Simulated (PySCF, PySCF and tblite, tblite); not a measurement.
# C₅H₁₂BNO: a path driven as rotation about a bond, and NMR exchange, part 2 of 2

PySCF and tblite. Atoms count from 0. Earlier steps stand in the parts before.

### 9 Shieldings, saddle of leg 1: PBE0/pcSseg-1

Job settings and geometry (Å):

```
{"job": {"kind": "nmr", "xc": "PBE0", "basis": "pcSseg-1", "pop": false}, "charge": 0, "multiplicity": 1}
C     -2.617643     0.939463    -0.578566
B     -1.359732     0.375554     0.189553
C     -1.486701    -0.947631     1.055560
N     -0.109715     1.138956     0.069288
C      1.065609     0.613646    -0.569845
C      1.851537    -0.447035     0.257311
C      3.048291    -0.901003    -0.508069
O      4.192265    -0.691424    -0.209047
H     -3.002238     1.804868    -0.039143
H     -2.356189     1.302964    -1.569465
H     -3.435698     0.230313    -0.671993
H     -1.335366    -1.813297     0.409089
H     -0.763143    -1.022749     1.864394
H     -2.481000    -1.061689     1.481504
H      0.132681     1.628569     0.921081
H      0.759573     0.164171    -1.517983
H      1.745012     1.444808    -0.787989
H      1.196044    -1.299401     0.435297
H      2.160921    -0.012870     1.209704
H      2.795490    -1.446213    -1.440681
```

Output:

```text
coarse grid: 16104 points
cycle   1  E = -351.8964791977  dE =  8.613e-01  |g| = 8.881e-01  |ddm| = 3.789e+00
cycle   2  E = -351.5286325539  dE =  3.678e-01  |g| = 1.637e+00  |ddm| = 2.243e+00
cycle   3  E = -352.0529690714  dE = -5.243e-01  |g| = 2.460e-01  |ddm| = 1.661e+00
cycle   4  E = -352.0659925766  dE = -1.302e-02  |g| = 5.673e-02  |ddm| = 2.315e-01
cycle   5  E = -352.0666069678  dE = -6.144e-04  |g| = 1.677e-02  |ddm| = 6.168e-02
cycle   6  E = -352.0666634355  dE = -5.647e-05  |g| = 5.577e-03  |ddm| = 2.054e-02
cycle   7  E = -352.0666696788  dE = -6.243e-06  |g| = 1.250e-03  |ddm| = 5.822e-03
final grid: 153912 points
cycle   8  E = -352.1194869398  dE = -3.720e-05  |g| = 1.371e-02  |ddm| = 3.096e-02
cycle   9  E = -352.1194145198  dE =  7.242e-05  |g| = 2.384e-02  |ddm| = 2.677e-02
cycle  10  E = -352.1195245480  dE = -1.100e-04  |g| = 3.465e-03  |ddm| = 1.777e-02
cycle  11  E = -352.1195270107  dE = -2.463e-06  |g| = 2.064e-04  |ddm| = 2.567e-03
cycle  12  E = -352.1195270174  dE = -6.751e-09  |g| = 1.378e-04  |ddm| = 4.235e-04
cycle  13  E = -352.1195270215  dE = -4.137e-09  |g| = 2.863e-05  |ddm| = 1.434e-04
cycle  14  E = -352.1195270217  dE = -1.746e-10  |g| = 8.837e-06  |ddm| = 4.005e-05
converged SCF energy = -352.1195270217

GIAO shielding tensors (ppm)
atom      isotropic    diamagn.    paramagn.     s11        s22        s33       span
  0 C      167.591     253.827     -86.236    147.538    166.326    188.908     41.370
  1 B       15.716     188.766    -173.050    -62.549      7.636    102.061    164.611
  2 C      167.468     256.045     -88.577    148.181    166.819    187.403     39.222
  3 N      209.908     324.249    -114.341    162.782    192.077    274.864    112.082
  4 C      145.209     245.042     -99.833    114.388    154.714    166.526     52.139
  5 C      130.011     252.649    -122.638     96.990    125.854    167.188     70.198
  6 C      -17.779     248.705    -266.485   -116.471    -32.555     95.687    212.158
  7 O     -380.118     392.502    -772.620  -1024.124   -459.732    343.502   1367.626
  8 H       31.113      29.498       1.615     27.661     29.327     36.351      8.689
  9 H       30.873      31.465      -0.592     27.309     29.788     35.522      8.214
 10 H       30.561      30.620      -0.059     27.043     29.909     34.731      7.688
 11 H       30.985      32.489      -1.505     27.600     30.166     35.188      7.588
 12 H       31.117      33.649      -2.532     26.801     31.382     35.168      8.366
 13 H       30.303      30.743      -0.440     26.488     29.479     34.941      8.453
 14 H       32.375      35.112      -2.737     24.832     30.477     41.818     16.986
 15 H       28.563      32.262      -3.698     24.128     28.263     33.299      9.172
 16 H       28.402      30.683      -2.282     22.643     28.738     33.824     11.181
 17 H       28.841      33.811      -4.970     26.278     29.512     30.732      4.455
 18 H       29.472      32.672      -3.199     27.411     29.354     31.653      4.242
 19 H       21.829      27.341      -5.512     19.350     20.247     25.891      6.541
```

Wall time 2 min (1 thread of Intel Xeon at 2.50GHz, shared host); peak memory 1 GiB.

In short: HOMO -6.22 eV, LUMO -0.88 eV; dipole 2.77 D.

The fields below are evaluated on a grid from the run's orbitals.

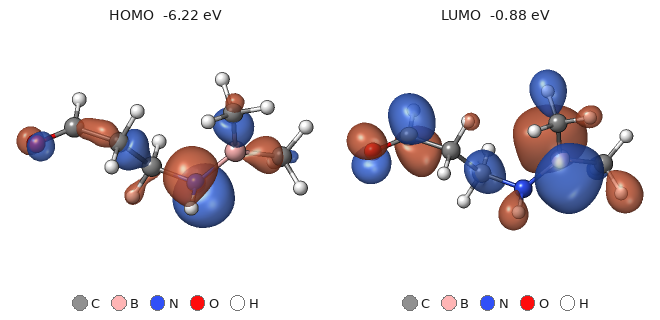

PBE0/pcSseg-1 orbitals near the gap, drawn at the value that encloses 70 % of each; the two colours are the two signs.

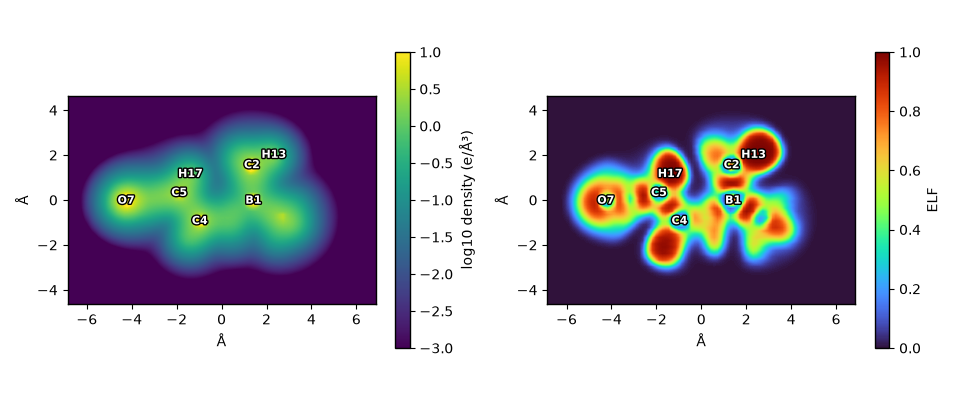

Density (left) and ELF (right) in a plane through or near 7 of the atoms.

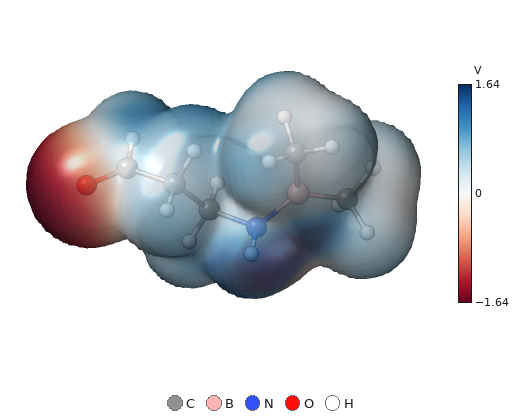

The potential that a unit positive charge feels on the 0.002 e/bohr³ surface, from -1.64 V near O7 to 1.60 V near B1.

### 10 Kinetics and line shapes

Job settings and geometry (Å):

```
{"job": {"smiles": "CB(C)NCCC=O", "charge": 0, "mult": 1, "motion": "rotation", "what": "aminoborane", "atoms": [1, 3], "drives": [{"terms": [["t", [0, 1, 3, 4], 0.25], ["t", [0, 1, 3, 14], 0.25], ["t", [2, 1, 3, 4], 0.25], ["t", [2, 1, 3, 14], 0.25]], "by": 180, "n": 12}], "flip": [1, 3], "study": "path", "level": {"kind": "nmr", "xc": "PBE0", "basis": "pcSseg-1"}, "fields": [80, 200, 300], "first": 1, "seed": 960, "kind": "path"}, "charge": 0, "multiplicity": 1}
C     -2.584007     1.312227     0.481405
B     -1.429017     0.277987     0.138035
C     -1.703464    -1.288445     0.189011
N     -0.177971     0.767420    -0.214150
C      1.018995     0.030338    -0.536035
C      2.061659     0.127196     0.594404
C      3.245766    -0.749444     0.324864
O      4.390723    -0.397126     0.336870
H     -2.274668     2.352248     0.398949
H     -3.440425     1.173232    -0.175811
H     -2.953026     1.161064     1.494427
H     -1.553296    -1.750692    -0.785777
H     -1.034213    -1.795407     0.882569
H     -2.719461    -1.519029     0.497707
H     -0.020809     1.765588    -0.221304
H      0.752582    -1.015854    -0.693364
H      1.460443     0.418421    -1.461664
H      1.592515    -0.218361     1.519565
H      2.389735     1.159237     0.730784
H      2.972791    -1.799922     0.098051
```

Output:

```text
stationary points (kcal/mol above the start)
  n  kind          group   xTB      DFT    lowest mode
  0  minimum      C1       0.00     0.00      35.8
  1  saddle       C1      23.07    29.82    -254.0
  2  minimum      C1       0.00     0.00      36.3

GFN2-xTB energies: T/K, barrier G, reaction G (kcal/mol), k forward, k back (1/s)
 150.00    21.43     0.00   3.75e-19   3.76e-19
 200.00    21.47     0.00    2.9e-11    2.9e-11
 250.00    21.50     0.00   1.66e-06   1.67e-06
 298.15    21.54     0.00    0.00203    0.00205
 350.00    21.57     0.01      0.497      0.501
 400.00    21.60     0.01       26.4       26.6
 500.00    21.66     0.01   7.11e+03   7.19e+03

PBE0/pcSseg-1 + D3(BJ) energies: T/K, barrier G, reaction G (kcal/mol), k forward, k back (1/s)
 150.00    28.17    -0.00   5.58e-29   5.53e-29
 200.00    28.21    -0.00   1.23e-18   1.23e-18
 250.00    28.25    -0.00    2.1e-12    2.1e-12
 298.15    28.28     0.00   2.31e-08   2.31e-08
 350.00    28.31     0.00   3.05e-05   3.06e-05
 400.00    28.34     0.00    0.00544    0.00547
 500.00    28.40     0.01       8.01       8.07
```

Barriers by level (kcal/mol; entropies in cal/(mol K)). Zero-point and thermal terms come from xTB in every row. ΔG‡ leaves symmetry out; the rate counts equivalent paths (a factor of 2); effective ΔG‡, where given, is the barrier that would give that rate by Eyring's equation alone:

```
                 level    ΔE‡  with zero-point    ΔH‡   ΔS‡  ΔG‡ (298 K)  ΔE of reaction  k at 298 K (1/s)  effective ΔG‡
              GFN2-xTB  23.07            21.30  21.13  -1.4        21.54            0.00             0.002          21.13
PBE0/pcSseg-1 + D3(BJ)  29.82            28.04  27.88  -1.4        28.28            0.00           2.3e-08          27.87
```

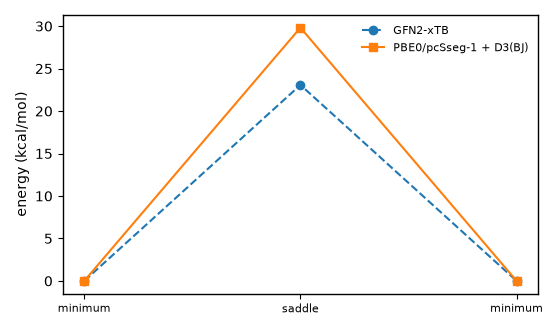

The xTB stationary points, at both levels.

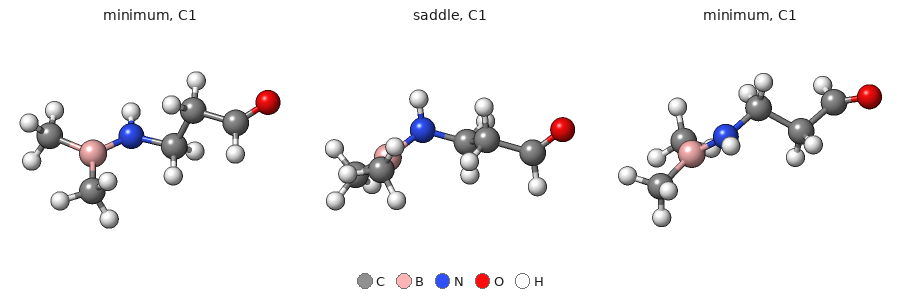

The stationary points in order.

Sites that the driver pairs across this motion, and where their lines would merge (no couplings; faster rotations or exchange between molecules can average them sooner):

```
nucleus  sites: shielding (ppm)  proton frequency (MHz)  spread (Hz)  coalescence (K)  lines at 298 K
    13C    C0: 177.5; C2: 186.2                      80          174              576               2
    13C    C0: 177.5; C2: 186.2                     200          435              598               2
    13C    C0: 177.5; C2: 186.2                     300          653              608               2
```

### 11 Shieldings, start: PBE0/def2-SVP

Job settings and geometry (Å):

```
{"job": {"kind": "nmr", "xc": "PBE0", "basis": "def2-SVP", "pop": false}, "charge": 0, "multiplicity": 1}
C     -2.584007     1.312227     0.481405
B     -1.429017     0.277987     0.138035
C     -1.703464    -1.288445     0.189011
N     -0.177971     0.767420    -0.214150
C      1.018995     0.030338    -0.536035
C      2.061659     0.127196     0.594404
C      3.245766    -0.749444     0.324864
O      4.390723    -0.397126     0.336870
H     -2.274668     2.352248     0.398949
H     -3.440425     1.173232    -0.175811
H     -2.953026     1.161064     1.494427
H     -1.553296    -1.750692    -0.785777
H     -1.034213    -1.795407     0.882569
H     -2.719461    -1.519029     0.497707
H     -0.020809     1.765588    -0.221304
H      0.752582    -1.015854    -0.693364
H      1.460443     0.418421    -1.461664
H      1.592515    -0.218361     1.519565
H      2.389735     1.159237     0.730784
H      2.972791    -1.799922     0.098051
```

Output:

```text
coarse grid: 16104 points
cycle   1  E = -351.7315589693  dE =  8.365e-01  |g| = 8.590e-01  |ddm| = 4.413e+00
cycle   2  E = -351.3528051864  dE =  3.788e-01  |g| = 1.621e+00  |ddm| = 2.946e+00
cycle   3  E = -351.8880606299  dE = -5.353e-01  |g| = 2.162e-01  |ddm| = 2.211e+00
cycle   4  E = -351.8988029050  dE = -1.074e-02  |g| = 5.474e-02  |ddm| = 2.507e-01
cycle   5  E = -351.8994509267  dE = -6.480e-04  |g| = 1.196e-02  |ddm| = 5.967e-02
cycle   6  E = -351.8994782558  dE = -2.733e-05  |g| = 5.201e-03  |ddm| = 1.386e-02
cycle   7  E = -351.8994837496  dE = -5.494e-06  |g| = 1.353e-03  |ddm| = 5.272e-03
final grid: 153912 points
cycle   8  E = -351.9518199608  dE = -2.854e-05  |g| = 1.351e-02  |ddm| = 3.462e-02
cycle   9  E = -351.9517441013  dE =  7.586e-05  |g| = 2.376e-02  |ddm| = 3.232e-02
cycle  10  E = -351.9518582155  dE = -1.141e-04  |g| = 3.189e-03  |ddm| = 2.271e-02
cycle  11  E = -351.9518604776  dE = -2.262e-06  |g| = 1.425e-04  |ddm| = 3.057e-03
cycle  12  E = -351.9518604808  dE = -3.243e-09  |g| = 9.773e-05  |ddm| = 2.982e-04
cycle  13  E = -351.9518604829  dE = -2.053e-09  |g| = 2.765e-05  |ddm| = 1.031e-04
cycle  14  E = -351.9518604831  dE = -1.648e-10  |g| = 6.538e-06  |ddm| = 3.093e-05
converged SCF energy = -351.9518604831

GIAO shielding tensors (ppm)
atom      isotropic    diamagn.    paramagn.     s11        s22        s33       span
  0 C      187.140     244.299     -57.159    178.805    180.314    202.302     23.497
  1 B       68.745     203.511    -134.766     36.486     49.421    120.328     83.842
  2 C      194.948     246.253     -51.305    188.448    197.617    198.779     10.331
  3 N      151.361     312.855    -161.494     61.629    191.553    200.900    139.270
  4 C      156.398     247.668     -91.269    137.321    152.153    179.721     42.400
  5 C      144.956     249.917    -104.961    116.485    140.686    177.696     61.211
  6 C        1.416     252.222    -250.807    -85.124    -17.877    107.248    192.372
  7 O     -328.369     383.524    -711.893   -954.962   -402.819    372.675   1327.637
  8 H       31.892      30.867       1.025     27.614     30.581     37.480      9.865
  9 H       31.261      29.232       2.029     27.613     29.198     36.972      9.359
 10 H       31.289      29.814       1.475     27.861     29.188     36.818      8.956
 11 H       31.496      31.816      -0.320     27.028     29.986     37.475     10.447
 12 H       31.579      32.840      -1.262     26.996     30.584     37.155     10.159
 13 H       31.360      30.840       0.520     27.056     29.905     37.119     10.063
 14 H       27.822      34.132      -6.311     20.956     29.686     32.823     11.868
 15 H       28.154      35.022      -6.868     24.008     29.305     31.150      7.143
 16 H       28.957      31.866      -2.909     24.350     28.074     34.449     10.099
 17 H       29.588      32.857      -3.268     27.093     29.223     32.448      5.355
 18 H       29.636      31.926      -2.290     26.800     29.490     32.616      5.816
 19 H       22.116      28.409      -6.293     19.872     20.406     26.071      6.199
```

Run time: 66 s. Hardware: 1 thread of Intel Xeon at 2.50GHz, shared host; peak memory 0.83 GiB.

Key values: HOMO -7.23 eV, LUMO -0.64 eV; dipole 1.57 D.

### 12 Single-point energy, saddle of leg 1: PBE0/def2-SVP

Job settings and geometry (Å):

```
{"job": {"kind": "sp", "xc": "PBE0", "basis": "def2-SVP", "pop": false}, "charge": 0, "multiplicity": 1}
C     -2.617643     0.939463    -0.578566
B     -1.359732     0.375554     0.189553
C     -1.486701    -0.947631     1.055560
N     -0.109715     1.138956     0.069288
C      1.065609     0.613646    -0.569845
C      1.851537    -0.447035     0.257311
C      3.048291    -0.901003    -0.508069
O      4.192265    -0.691424    -0.209047
H     -3.002238     1.804868    -0.039143
H     -2.356189     1.302964    -1.569465
H     -3.435698     0.230313    -0.671993
H     -1.335366    -1.813297     0.409089
H     -0.763143    -1.022749     1.864394
H     -2.481000    -1.061689     1.481504
H      0.132681     1.628569     0.921081
H      0.759573     0.164171    -1.517983
H      1.745012     1.444808    -0.787989
H      1.196044    -1.299401     0.435297
H      2.160921    -0.012870     1.209704
H      2.795490    -1.446213    -1.440681
```

Output:

```text
coarse grid: 16104 points
cycle   1  E = -351.6812743762  dE =  8.094e-01  |g| = 8.756e-01  |ddm| = 4.429e+00
cycle   2  E = -351.2986166891  dE =  3.827e-01  |g| = 1.635e+00  |ddm| = 3.081e+00
cycle   3  E = -351.8398411928  dE = -5.412e-01  |g| = 2.307e-01  |ddm| = 2.220e+00
cycle   4  E = -351.8518221078  dE = -1.198e-02  |g| = 5.687e-02  |ddm| = 3.017e-01
cycle   5  E = -351.8524758302  dE = -6.537e-04  |g| = 1.595e-02  |ddm| = 8.301e-02
cycle   6  E = -351.8525297876  dE = -5.396e-05  |g| = 5.227e-03  |ddm| = 2.610e-02
cycle   7  E = -351.8525355013  dE = -5.714e-06  |g| = 1.215e-03  |ddm| = 7.187e-03
final grid: 153912 points
cycle   8  E = -351.9042248068  dE = -3.074e-05  |g| = 1.294e-02  |ddm| = 3.584e-02
cycle   9  E = -351.9041605963  dE =  6.421e-05  |g| = 2.210e-02  |ddm| = 3.359e-02
cycle  10  E = -351.9042603027  dE = -9.971e-05  |g| = 3.335e-03  |ddm| = 2.159e-02
cycle  11  E = -351.9042627017  dE = -2.399e-06  |g| = 1.841e-04  |ddm| = 3.428e-03
cycle  12  E = -351.9042627075  dE = -5.833e-09  |g| = 1.161e-04  |ddm| = 4.839e-04
cycle  13  E = -351.9042627106  dE = -3.078e-09  |g| = 2.464e-05  |ddm| = 1.525e-04
cycle  14  E = -351.9042627107  dE = -1.354e-10  |g| = 7.237e-06  |ddm| = 4.852e-05
converged SCF energy = -351.9042627107
```

It took 33 s on 1 thread of Intel Xeon at 2.50GHz, shared host; peak memory 0.62 GiB.

In short: HOMO -6.09 eV, LUMO -0.72 eV; dipole 2.70 D.

### 13 Second level: PBE0/def2-SVP + D3(BJ)

Changed since step 10:

```diff
@@ -1,2 +1,2 @@
-{"job": {"smiles": "CB(C)NCCC=O", "charge": 0, "mult": 1, "motion": "rotation", "what": "aminoborane", "atoms": [1, 3], "drives": [{"terms": [["t", [0, 1, 3, 4], 0.25], ["t", [0, 1, 3, 14], 0.25], ["t", [2, 1, 3, 4], 0.25], ["t", [2, 1, 3, 14], 0.25]], "by": 180, "n": 12}], "flip": [1, 3], "study": "path", "level": {"kind": "nmr", "xc": "PBE0", "basis": "pcSseg-1"}, "fields": [80, 200, 300], "first": 1, "seed": 960, "kind": "path"}, "charge": 0, "multiplicity": 1}
+{"job": {"smiles": "CB(C)NCCC=O", "charge": 0, "mult": 1, "motion": "rotation", "what": "aminoborane", "atoms": [1, 3], "drives": [{"terms": [["t", [0, 1, 3, 4], 0.25], ["t", [0, 1, 3, 14], 0.25], ["t", [2, 1, 3, 4], 0.25], ["t", [2, 1, 3, 14], 0.25]], "by": 180, "n": 12}], "flip": [1, 3], "study": "path", "level": {"kind": "nmr", "xc": "PBE0", "basis": "def2-SVP", "wide": true}, "fields": [80, 200, 300], "first": 1, "seed": 960, "kind": "pathvar"}, "charge": 0, "multiplicity": 1}
 C     -2.584007     1.312227     0.481405
```

Output:

```text
stationary points (kcal/mol above the start)
  n  kind          group   xTB      DFT    lowest mode
  0  minimum      C1       0.00     0.00      35.8
  1  saddle       C1      23.07    29.67    -254.0
  2  minimum      C1       0.00     0.00      36.3

GFN2-xTB energies: T/K, barrier G, reaction G (kcal/mol), k forward, k back (1/s)
 150.00    21.43     0.00   3.75e-19   3.76e-19
 200.00    21.47     0.00    2.9e-11    2.9e-11
 250.00    21.50     0.00   1.66e-06   1.67e-06
 298.15    21.54     0.00    0.00203    0.00205
 350.00    21.57     0.01      0.497      0.501
 400.00    21.60     0.01       26.4       26.6
 500.00    21.66     0.01   7.11e+03   7.19e+03

PBE0/pcSseg-1 + D3(BJ) energies: T/K, barrier G, reaction G (kcal/mol), k forward, k back (1/s)
 150.00    28.17    -0.00   5.58e-29   5.53e-29
 200.00    28.21    -0.00   1.23e-18   1.23e-18
 250.00    28.25    -0.00    2.1e-12    2.1e-12
 298.15    28.28     0.00   2.31e-08   2.31e-08
 350.00    28.31     0.00   3.05e-05   3.06e-05
 400.00    28.34     0.00    0.00544    0.00547
 500.00    28.40     0.01       8.01       8.07

PBE0/def2-SVP + D3(BJ) energies: T/K, barrier G, reaction G (kcal/mol), k forward, k back (1/s)
 150.00    28.02    -0.00   9.27e-29   9.18e-29
 200.00    28.06    -0.00    1.8e-18    1.8e-18
 250.00    28.10    -0.00   2.85e-12   2.85e-12
 298.15    28.13     0.00   2.98e-08   2.99e-08
 350.00    28.16     0.00   3.79e-05    3.8e-05
 400.00    28.19     0.00    0.00658    0.00661
 500.00    28.25     0.01       9.33        9.4
```

Barriers by level (kcal/mol; entropies in cal/(mol K)). Zero-point and thermal terms come from xTB in every row. ΔG‡ leaves symmetry out; the rate counts equivalent paths (a factor of 2); effective ΔG‡, where given, is the barrier that would give that rate by Eyring's equation alone:

```
                 level    ΔE‡  with zero-point    ΔH‡   ΔS‡  ΔG‡ (298 K)  ΔE of reaction  k at 298 K (1/s)  effective ΔG‡
              GFN2-xTB  23.07            21.30  21.13  -1.4        21.54            0.00             0.002          21.13
PBE0/pcSseg-1 + D3(BJ)  29.82            28.04  27.88  -1.4        28.28            0.00           2.3e-08          27.87
PBE0/def2-SVP + D3(BJ)  29.67            27.89  27.73  -1.4        28.13            0.00             3e-08          27.72
```

### 14 Outcome

What follows sums up all 2 parts.

```
                               quantity                               value
       barrier (PBE0/pcSseg-1 + D3(BJ))  ΔE‡ 29.8, ΔG‡(298 K) 28.3 kcal/mol
                     barrier (GFN2-xTB)                   ΔE‡ 23.1 kcal/mol
                          rate at 298 K                         2.3e-08 s⁻¹
                        end of the path   the start, renumbered or mirrored
                  coalescence of 13C C0                    608 K at 300 MHz
stages that failed or stayed incomplete                                   1
```

What this shows: The barrier is 29.8 kcal/mol at the DFT level (xTB: 23.1); with thermal terms and the count of paths the DFT value gives a rate of 2.3e-08 s⁻¹ at 298 K. An error of 1.4 kcal/mol changes that rate tenfold. The 13C lines of C0 and its partners, 653 Hz apart at 300 MHz, merge at 608 K, so by this path alone the exchange at 298 K is slow for them; other paths were not followed. It was not proven that each saddle links the two ends. PBE0/def2-SVP + D3(BJ) moves the barrier from 29.8 to 29.7 kcal/mol.
